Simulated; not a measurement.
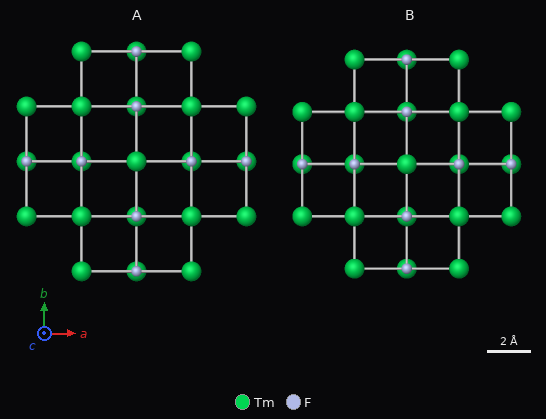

Two geometries of crystalline TmF (a generated structure, set up in Fm-3m) (coarse preliminary run), drawn at one scale. One is the start of a relaxation, the other its converged end. Style: ball-and-stick. Shown: the conventional cell (4 times the calculation's cell), along the c axis. Lengths and directions refer to the drawn axes.

Method: DFT PBE, scalar-relativistic, plane waves, PAW; 4f electrons in the core of a trivalent norm-conserving potential. Set-up: plane-wave cutoff 690 eV; k-point mesh 6 × 6 × 6; occupations gaussian; smearing width 0.1 eV; no spin polarisation; cell and atoms relaxed; force threshold 0.04 eV/Å; at most 70 steps.

Which of the two is the end point?

Answer. Structure A is the relaxed one. After 2 accepted moves (4 points after the start) the energy has fallen by 0.181 eV per cell of the calculation. All forces vanish by symmetry, so only the cell relaxes. The pressure goes from 13.58 to 0.17 GPa. At 2 points the geometry stayed and the basis and grid were re-selected for the new cell (energy shift of 18.3 meV per cell of the calculation at most each time). The atoms keep their places relative to the cell (all moves are under 0.005 Å). The drawn cell changes as follows: a = b = c 4.861 → 5.112 Å (+5.2 %); the volume changes by +16.3 %. Some distances before and after: Tm–Tm 3.437 → 3.615 Å, F–Tm 2.431 → 2.556 Å. The space group stays Fm-3m (No. 225).

Run time: the PBE cell relaxation behind this (2 atoms in its input) took 12 s on one thread of Intel Xeon at 2.5 GHz (Skylake/Cascade Lake), with a peak memory of 0.31 GiB. The command was `dft run input.yaml --threads 1 --pin off --max-ram 2560MiB --backend cpu --events-out ev --progress --plain --runs-dir out`. The host was shared with other jobs. The program was a development build.
